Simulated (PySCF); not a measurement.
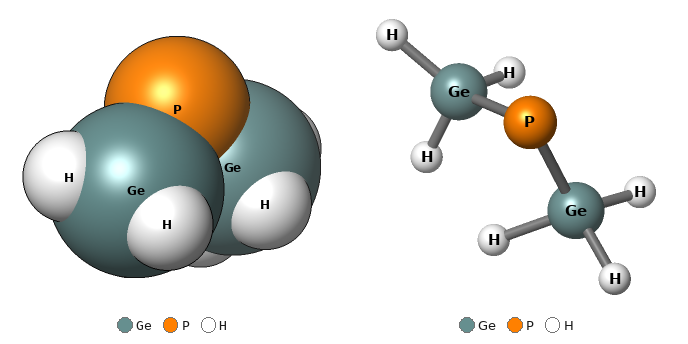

Two views of one molecule.

The species has charge −1 and is a spin singlet. Geometry: a distorted geometry made from a computed GFN2-xTB structure, not a minimum.

> Which formula does it have?

Ge₂H₆P⁻, 9 atoms: 2 germanium, 6 hydrogen and 1 phosphorus.

> Count the bonded pairs by element.

6 Ge–H, 2 Ge–P.

> What is its SMILES?

[GeH3][P-][GeH3]

Run time: the PBE0/pcSseg-1 NMR shielding run behind this (9 atoms in its input) took 36 s on one thread (processor not recorded).
